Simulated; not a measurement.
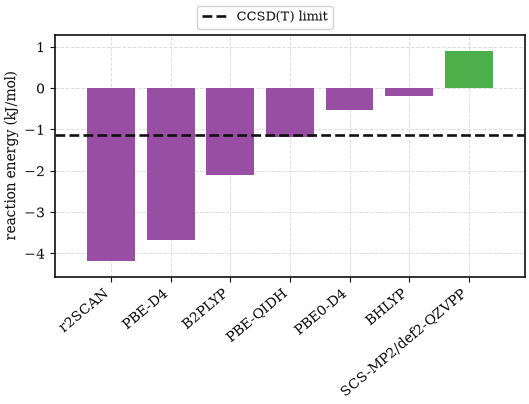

Electronic reaction energy of SiAsH₅ ([SiH3][AsH2]) + BH₃ (B) → BAsH₄ (B[AsH2]) + SiH₄ ([SiH4]) (SMILES in brackets) at several levels (functionals in def2-TZVPP unless a basis is named), isolated molecules at PBE0-D4 triple-zeta geometries, minima by their frequencies, no zero-point or thermal terms. The line is frozen-core CCSD(T) at the basis limit (MP2 extrapolated from triple and quadruple zeta, plus CCSD(T) less MP2 in a smaller set). B2PLYP and PBE-QIDH hold a correlation term that converges slowly with the basis, so part of the distance to the limit is basis error. No dispersion term is added to r2SCAN, B2PLYP, PBE-QIDH and BHLYP. The distance of SCS-MP2/def2-QZVPP to the limit includes basis error.

What range do the values span, the line included?

From −4.2 kJ/mol (r2SCAN) to 0.9 kJ/mol (SCS-MP2/def2-QZVPP).

What do zero-point energy and temperature add?

Zero-point change 1.0 kJ/mol; at 298.15 K and 1 bar the CCSD(T) limit plus thermal terms gives an enthalpy of reaction of −1.7 and a free energy of 0.8 kJ/mol (harmonic PBE0-D4 modes, ideal gas).

Caveats: no scalar relativity up to krypton; outer-core shells are correlated without core-valence functions, which makes the correlated values less sure.
